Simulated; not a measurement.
C2H3ClOSi (SMILES OC1=C[SiH]1Cl)

The calculation's input:

```
crystal:
  periodic: [false, false, false]
  atoms:
    - { symbol: O, position_ang: [1.6579, 0.3867, 0.9064] }
    - { symbol: C, position_ang: [0.5079, 0.6135, 0.1267] }
    - { symbol: C, position_ang: [-0.76, 0.2802, 0.4014] }
    - { symbol: Si, position_ang: [-0.138, -0.0946, -1.3014] }
    - { symbol: Cl, position_ang: [-0.1918, -2.1462, -1.1912] }
    - { symbol: H, position_ang: [1.3589, 0.6434, 1.8147] }
    - { symbol: H, position_ang: [-1.0598, -0.2077, 1.3066] }
    - { symbol: H, position_ang: [-1.2829, 0.4677, -2.119] }
basis:
  gaussian: { orbitals: "6-31G*" }
hamiltonian:
  xc: pbe
relax:
  f_tol: 0.015
  max_steps: 40
output:
  orbitals: {}
```

Run with:

```sh
dft run input.yaml --threads 1 --pin off --max-ram 2048MiB --backend cpu --events-out ev --progress --plain --runs-dir out
```

The fields are those of the run's last geometry, not of the input's.

Method: RKS PBE/6-31G*.

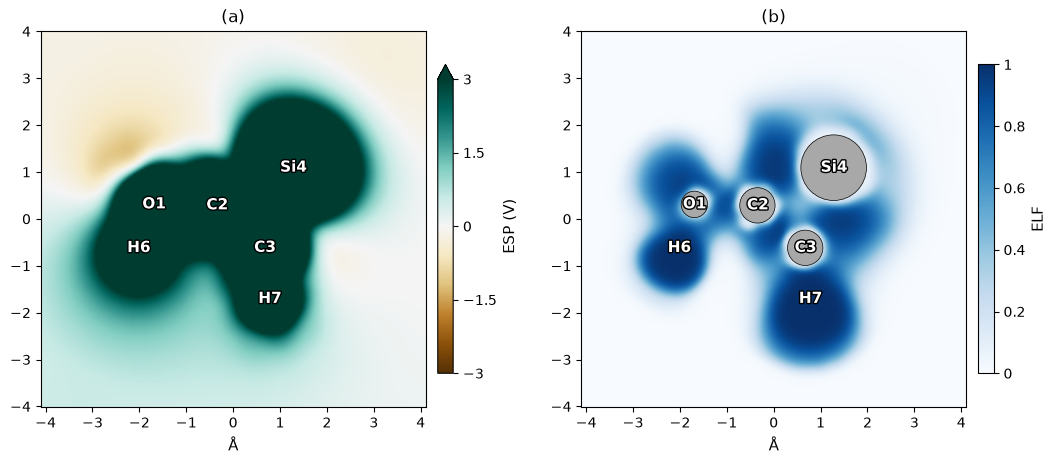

Figure 1. (a) molecular electrostatic potential; (b) electron localisation function on the plane of atoms O1, C2 and C3. Grey discs cover the atomic cores in the ELF map.

What does the map show?

Answer. Atoms in the plane: O, C, Si and H. C–O (1.34 Å): the ELF peaks at about 0.85 between the atoms; a polar covalent bond. C–C (1.36 Å): the ELF peaks at about 0.90 between the atoms: a covalent bond. C–Si (1.81 Å): the ELF peaks at about 0.75 between the atoms, as expected for a shared electron pair. O–H (0.99 Å): the ELF climbs to about 1 towards the hydrogen, as it does in any bond to H (a covalent bond by its length). C–H (1.09 Å): the ELF climbs to about 1 towards the hydrogen; a covalent bond by its length. The ELF also peaks beside O1, away from the bonds: lone-pair regions. In this plane, outside the dense part of the molecule, the potential is most negative (−1.2 V) near O1.

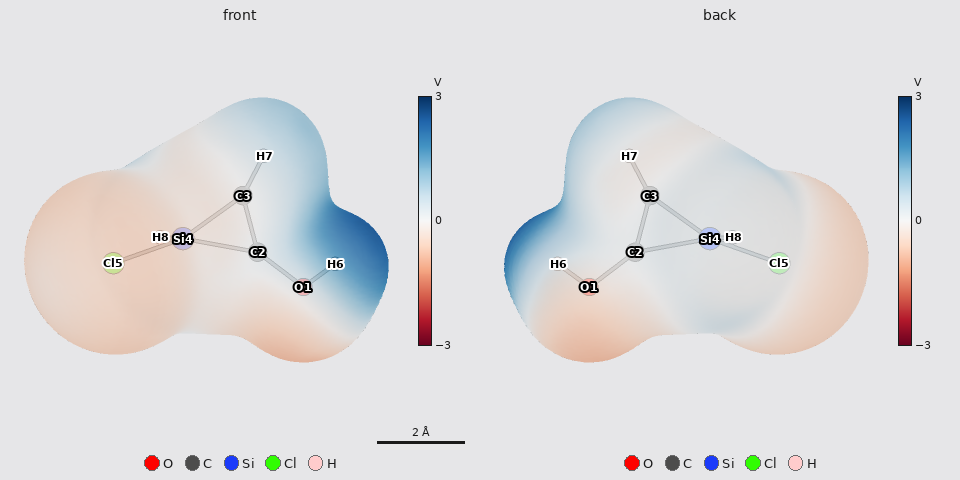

Figure 2. The electrostatic potential painted on the density surface at 0.001 e/bohr³, seen from the front and from behind; the colour scale runs from red (negative) to blue (positive).

Which sites attract a positive test charge, and which a negative one?

Answer. A positive charge is drawn to the negative regions and a negative charge to the positive ones. The most negative region (about −0.9 V) lies over O1, the most positive (about +2.4 V) over H6.

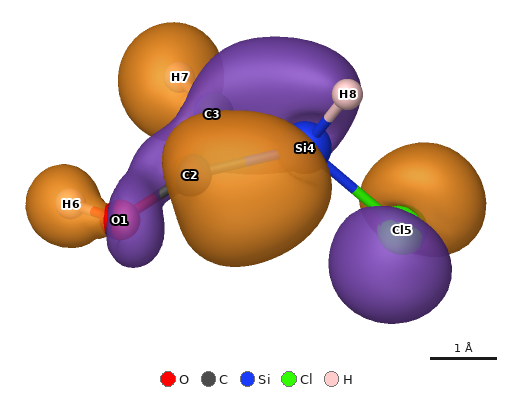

Figure 3. The HOMO−1 at ±0.08 Å⁻³ᐟ² (orange and purple are the two phases), seen at an oblique angle.

Describe this orbital and give its energy.

Answer. It lies mainly on C2 (about 25 %), Si4 (about 25 %), Cl5 (about 20 %) and C3 (about 15 %). Its energy is −6.60 eV.

The PBE/6-31G* relaxation behind this (8 atoms in its input) took 38 s (wall time) on one thread of Arm Neoverse V1, with a peak memory of 0.14 GiB. The host was shared, so the time is rough. The program was a development build.
